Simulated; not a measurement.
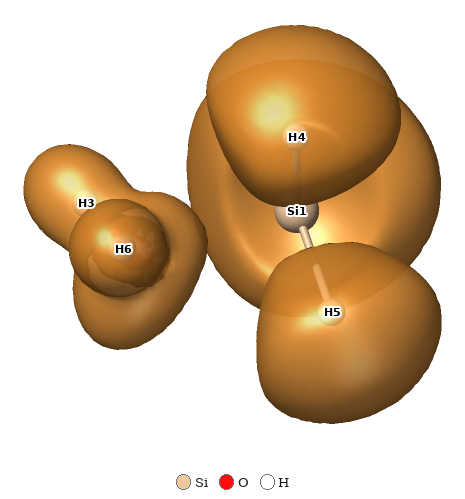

Figure. H2Si···H2O. Isosurface of the ELF at 0.75 (orange), seen across its widest extent. Core shells and regions of very low density are left out.

The product side of a reaction path; geometry: PBE0-D4/def2-TZVP.

The calculation used RKS PBE0-D4/def2-TZVPP.

Input

```
crystal:
  periodic: [false, false, false]
  atoms:
    - {symbol: Si, position_ang: [-1.220344, 0.167742, -0.074509]}
    - {symbol: O, position_ang: [0.677063, -0.503383, -0.508942]}
    - {symbol: H, position_ang: [0.722262, -1.459876, -0.408262]}
    - {symbol: H, position_ang: [-0.768805, 0.351456, 1.377785]}
    - {symbol: H, position_ang: [-0.736296, 1.555669, -0.471592]}
    - {symbol: H, position_ang: [1.326121, -0.111608, 0.085520]}
basis:
  gaussian: {orbitals: def2-TZVPP}
hamiltonian: {xc: pbe0, dispersion: d4}
output: {orbitals: {seedname: orbitals}}
```

Run with:

```sh
dft run in.yaml --threads 2 --pin off --events-out ev --progress --plain --max-ram 4352MiB
```

What do the ELF domains correspond to?

At this value the surface marks out two regions around hydrogen nuclei, one lobe on Si, pointing away from the bonds (lone pairs) and one joined region spread over several atoms (H, O), in which their bonds and any lone pairs are merged.

Values along some short contacts:
Si1···O2 (2.06 Å): the ELF peaks at about 0.90 in the valence shell of O, 0.6 Å from its nucleus, and is about 0.55 at the midpoint. O–H (0.96 Å): the ELF climbs to about 1 towards the hydrogen, as it does in any bond to H (an ordinary covalent bond to hydrogen).

The PBE0-D4/def2-TZVPP run behind this (6 atoms in its input) needed 1 s of wall time on 2 threads of Arm Neoverse V1. The host was shared, and the program was a development build.
